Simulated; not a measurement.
# BHO···H2O: what the fields show

Input

```
crystal:
  periodic: [false, false, false]
  atoms:
    - { symbol: B, position_ang: [0.0, 0.0, 0.0] }
    - { symbol: O, position_ang: [0.9238, 0.0, 1.3186] }
    - { symbol: H, position_ang: [0.0143, -0.2814, 1.6557] }
    - { symbol: H, position_ang: [1.3899, 0.0, 0.0173] }
    - { symbol: O, position_ang: [-1.2211, 0.0, -0.705] }
    - { symbol: H, position_ang: [-1.7308, -0.8467, -0.4965] }
basis:
  gaussian: { orbitals: "6-31G*" }
hamiltonian:
  xc: b3lyp
  dispersion: d4
relax:
  f_tol: 0.15
  max_steps: 25
  restrain:
    - { distance: [1, 3], at: 1.01, k: 30.0 }
    - { distance: [0, 1], at: 2.61, k: 30.0 }
    - { distance: [0, 3], at: 2.39, k: 30.0 }
output:
  orbitals: {}
```

Run with:

```sh
dft run input.yaml --threads 1 --pin off --max-ram 2048MiB --backend cpu --events-out ev --progress --plain --runs-dir out
```

The fields are those of the run's last geometry, not of the input's.

Not at a stationary point (largest force 0.7 eV/Å).

All numbers below come from RKS B3LYP-D4/6-31G* in the program.

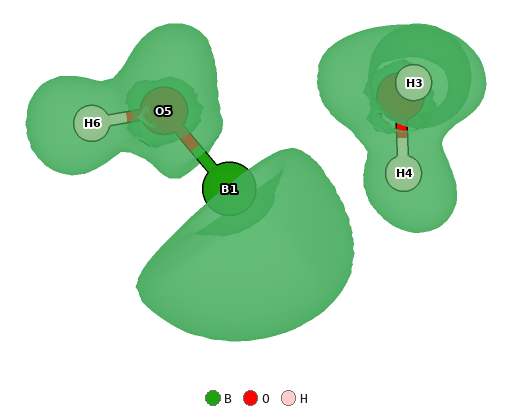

Figure 1. Isosurface of the electron localisation function at 0.75 (green), seen at a tilt. Only the valence region is drawn (cores and ρ < 0.01 e/Å³ removed).

### What do the ELF domains correspond to?

The ELF exceeds this value in one lobe on B, pointing away from the bonds (lone pairs) and two joined regions spread over several atoms (H, O), in which their bonds and any lone pairs are merged. Along the contacts the grid gives the following. B1···O2 (2.61 Å): the ELF dips to about 0.10 between them. B–O (1.31 Å): the ELF peaks at about 0.90 between the atoms; a polar covalent bond.

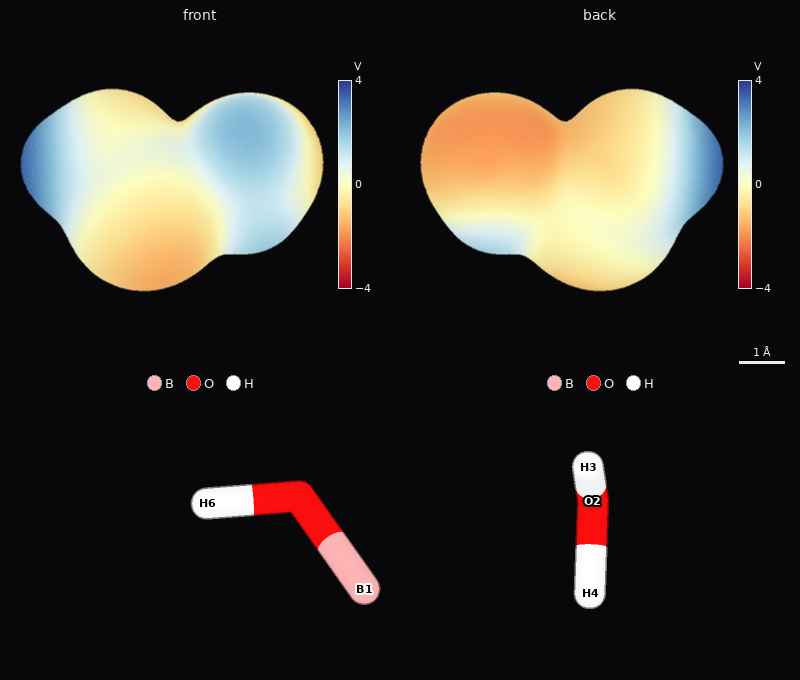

Figure 2. The electrostatic potential painted on the density surface at 0.002 e/bohr³, seen from the front and from behind; red is negative and blue positive. The bare structure is drawn below in the same view.

### Describe the electrostatic potential map.

The most negative region (about −1.9 V) lies over O2, the most positive (about +3.3 V) over H6. O2 is a likely acceptor of a hydrogen bond.

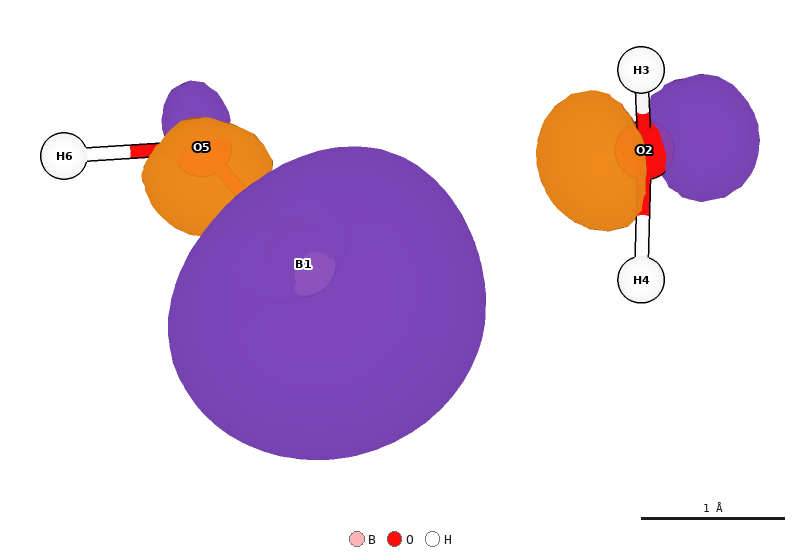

Figure 3. The HOMO at ±0.2 Å⁻³ᐟ² (orange and purple are the two phases), seen across its widest extent.

### Where does this orbital lie, and at what energy?

It lies mainly on B1 (about 75 %), O2 (about 10 %) and O5 (about 5 %). Its energy is −6.02 eV.

The B3LYP-D4/6-31G* relaxation behind this (6 atoms in its input) needed 16 s of wall time on one thread of Arm Neoverse V2, with a peak memory of 0.1 GiB. The host was shared with other jobs. The program was a development build.
